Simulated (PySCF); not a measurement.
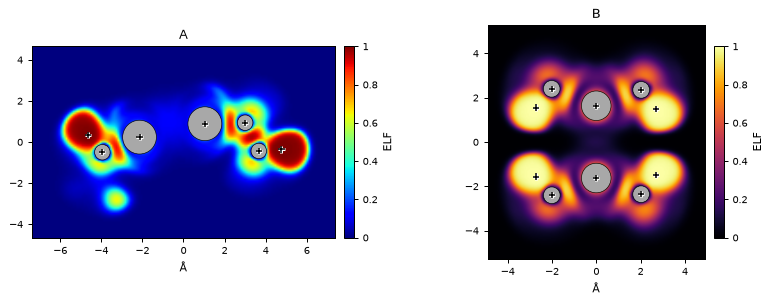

The electron localisation function of 2 systems, each on a plane through atoms (crosses mark nuclei in the plane; grey discs cover the cores).

Theory: PySCF, CAM-B3LYP/def2-SVPD, SCF density, gas phase, scalar-relativistic core potentials on the heavy atoms.

System 1: C₄H₁₀Cl₂Zn₂ ((EtZn-mu-Cl)2), the plane of atoms Zn1, C2 and C3. Geometry: PBE0-D3(BJ)/def2-SVP.

```xyz
18

Zn   -1.6263    0.4769    0.6746
C    -2.4764    1.3387    2.2190
C    -1.5067    2.0761    3.1399
Cl   -0.8004   -1.6279    0.1128
Zn    0.2499   -0.6189   -1.7387
C     1.6751   -1.3189   -2.8854
C     2.7839   -2.0102   -2.0965
Cl   -0.9064    1.3632   -1.3930
H    -3.2367    2.0360    1.8280
H    -3.0273    0.5649    2.7798
H    -2.0286    2.5595    3.9845
H    -0.7538    1.4010    3.5781
H    -0.9559    2.8710    2.6112
H     1.2190   -2.0187   -3.6064
H     2.0784   -0.4849   -3.4833
H     3.2992   -1.3164   -1.4123
H     3.5588   -2.4378   -2.7565
H     2.3978   -2.8368   -1.4782
```

System 2: C₈H₁₄In₂ ((Me2In-mu-CCH)2), the plane of atoms C2, In1 and C3. Geometry: PBE0-D3(BJ)/def2-SVP; core potentials replace the inner electrons of In.

```yaml
atoms:
  - { symbol: In, position_ang: [-0.9393, 1.2574, 0.4489] }
  - { symbol: C, position_ang: [-1.2968, 1.1608, 2.5695] }
  - { symbol: C, position_ang: [-1.4578, 2.4731, -1.2498] }
  - { symbol: C, position_ang: [-1.3680, -0.9313, -0.2925] }
  - { symbol: C, position_ang: [-2.4246, -1.5371, -0.4573] }
  - { symbol: In, position_ang: [0.9274, -1.2626, -0.4552] }
  - { symbol: C, position_ang: [1.4150, -2.4642, 1.2637] }
  - { symbol: C, position_ang: [1.3353, -1.2103, -2.5691] }
  - { symbol: C, position_ang: [1.3607, 0.9298, 0.2509] }
  - { symbol: C, position_ang: [2.3754, 1.6015, 0.4225] }
  - { symbol: H, position_ang: [-0.8635, 0.2286, 2.9576] }
  - { symbol: H, position_ang: [-0.8224, 2.0140, 3.0752] }
  - { symbol: H, position_ang: [-2.3753, 1.1712, 2.7821] }
  - { symbol: H, position_ang: [-1.0862, 3.4993, -1.1181] }
  - { symbol: H, position_ang: [-0.9992, 2.0368, -2.1477] }
  - { symbol: H, position_ang: [-2.5492, 2.4998, -1.3804] }
  - { symbol: H, position_ang: [-3.3508, -2.0674, -0.6044] }
  - { symbol: H, position_ang: [1.0344, -1.9645, 2.1653] }
  - { symbol: H, position_ang: [2.5042, -2.5841, 1.3540] }
  - { symbol: H, position_ang: [0.9498, -3.4568, 1.1806] }
  - { symbol: H, position_ang: [2.4163, -1.1200, -2.7482] }
  - { symbol: H, position_ang: [0.8260, -0.3400, -3.0057] }
  - { symbol: H, position_ang: [0.9652, -2.1234, -3.0569] }
  - { symbol: H, position_ang: [3.2657, 2.1887, 0.5751] }
```

Match each panel to its system.

Answer. Panel A is system 1, C₄H₁₀Cl₂Zn₂: the plane holds Zn, C and H. C–C (1.53 Å): the ELF peaks at about 0.95 between the atoms: localised, covalent bonding. Panel B is system 2, C₈H₁₄In₂: the plane holds In, C and H. C–In (2.15 Å): the ELF peaks at about 0.90 in the valence shell of C, 0.7 Å from its nucleus, and drops to about 0.20 between the two atoms.

Run times: of two timed runs behind this (TDDFT CAM-B3LYP/def2-SVPD; inputs of 18 to 24 atoms), the shorter took 76 s of wall time and the longer 2.1 min, on 2 threads of AMD EPYC 9R45 or Intel Xeon Platinum 8259CL. The hosts were shared, so the times are rough.
